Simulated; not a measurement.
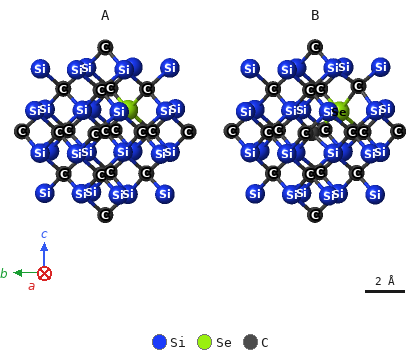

Two geometries of a defect cell of composition Si₃₁SeC₃₂ (cell charge −1), drawn at one scale. One is the start of a relaxation, the other its converged end. Style: ball-and-stick. Shown: the atoms within 5.0 Å of the atom that moves most (axes of the cell of the calculation (origin shifted)), from a free direction.

Theory: DFT, PBEsol, PAW, plane waves. (plane-wave cutoff 420 eV; k-point mesh 1 × 1 × 1; mesh shifted by (0.25, 0.25, 0.25); collinear spin; atoms relaxed in a fixed cell; force threshold 0.03 eV/Å; at most 80 steps)

Which one is relaxed?

Answer. Structure B is the relaxed one. Over 7 geometry steps the energy falls by 1.767 eV per cell of the calculation. The largest force component goes from 1.8 to 0.01 eV/Å. A C atom moves most: 0.22 Å along [−1 2 −1]. Largest moves by element: C 0.22 Å, Se 0.15 Å, Si 0.11 Å. The cell doesn't change. Some distances before and after: C–Se 1.850 → 2.023 Å, C–Se 1.879 → 2.029 Å, C–Se 1.949 → 2.077 Å, C–Si 1.791 → 1.885 Å. Among the angles between lasting bonds that change: Si–C–Se 109.2° → 97.5°, Si–C–Se 107.9° → 97.4°, C–Si–C 111.9° → 103.9°. The run may lie on a higher electronic state than the lowest, so the end point isn't shown to be the ground-state structure.

Limits of the set-up: the cell is charged, on a uniform background, and energies carry no finite-size correction.

The PBEsol relaxation behind this (64 atoms in its input) took 2 min of wall time on 7 threads of Arm Neoverse V2. The command was `dft run in.yaml --threads 7 --pin off --max-ram 13300MiB --runs-dir r --events-out ev --progress --plain`. The host was shared, so the time is rough. The program was a development build.
